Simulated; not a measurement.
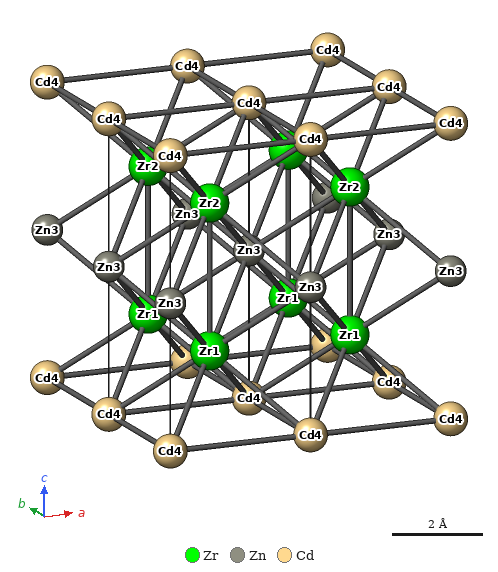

Starting structure of a crystal of Zr2ZnCd (a generated structure, set up in P4/mmm) (coarse preliminary run). A ball-and-stick model of the cell of the calculation, repeated 2 × 2 × 1 with one cell outlined, seen slightly off an axis.

The calculation used an electronic-structure code, DFT PBE, scalar-relativistic, plane waves, PAW.

Input file:
```yaml
crystal:
  lattice:
    - [3.4313142857, 0.0, 0.0]
    - [0.0, 3.4313142857, 0.0]
    - [0.0, 0.0, 6.8626285714]
  atoms:
    - { symbol: Zr, position: [0.5, 0.5, 0.25] }
    - { symbol: Zr, position: [0.5, 0.5, 0.75] }
    - { symbol: Zn, position: [0.0, 0.0, 0.5] }
    - { symbol: Cd, position: [0.0, 0.0, 0.0] }
basis:
  ecutwfc: 420
kpoints:
  mp_grid: { grid: [6, 6, 4] }
hamiltonian:
  xc: pbe
scf:
  occupations: { method: gaussian, width: 0.1 }
output:
  forces: true
  stress: true
  eigenvalues: true
relax:
  adjacent_minimum: "off"
  f_tol: 0.05
  max_steps: 80
  cell: { stress_tol: 0.5 }
```

**What does the optimiser find from here?**

Over 3 accepted moves (4 points after the start) the energy falls by 0.121 eV per cell of the calculation. Largest force component: 1.1 eV/Å at the start, 0.015 eV/Å at the end. The pressure goes from 0.54 to −0.12 GPa. The SCF was repeated once at an unchanged geometry on a basis and grid sized afresh for the cell, which shifted the energy by less than 0.05 meV per cell of the calculation at most. The largest moves relative to the cell, 0.11 Å, are those of Zr1 and Zr2. Zr1 goes along +c. Cd and Zn stay in place. The drawn cell changes as follows: a = b 3.431 → 3.412 Å (−0.6 %), c 6.863 → 6.953 Å (+1.3 %); the volume changes by +0.2 %. Some distances before and after: Zr1–Zr2 3.431 → 3.696 Å, Zr1–Zr2 (another image) 3.431 → 3.257 Å, Zr1–Cd4 2.972 → 3.039 Å, Zr1–Zn3 2.972 → 2.911 Å. The space group stays P4/mmm (No. 123).

History of the run:

```
step  E − E(0), meV/atom  largest force component, eV/Å  pressure, GPa  volume, Å³/atom                      note
   0                0.00                         1.0860           0.54           20.200                          
   1               -5.53                         1.0476           0.04           20.356                          
   2              -29.43                         0.0662          -0.54           20.323                          
   3              -30.14                         0.0147          -0.12           20.235                          
   4              -30.15                         0.0146          -0.12           20.235  same geometry, new basis
```

Final geometry:

```xyz
4
Lattice="3.4119 0.0000 0.0000 0.0000 3.4119 0.0000 0.0000 0.0000 6.9530" Properties=species:S:1:pos:R:3 pbc="T T T"
Zr    1.7060    1.7060    1.8478
Zr    1.7060    1.7060    5.1051
Zn    0.0000    0.0000    3.4765
Cd    0.0000    0.0000    6.9530
```

The end point in the same view:

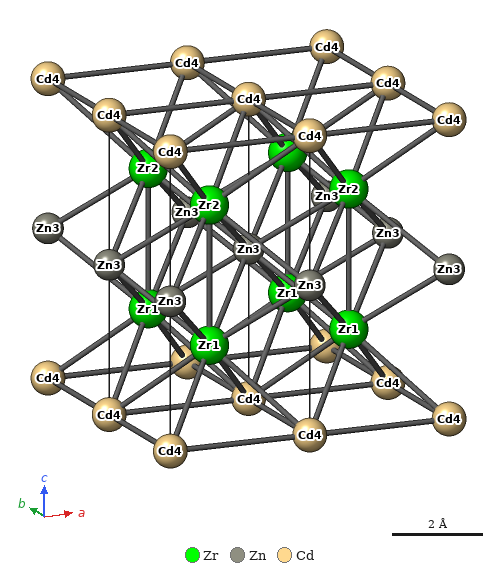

Timing: a run of the PBE cell relaxation behind this (4 atoms in its input) took 21 s of wall time on one thread (processor not recorded). The program was a development build.
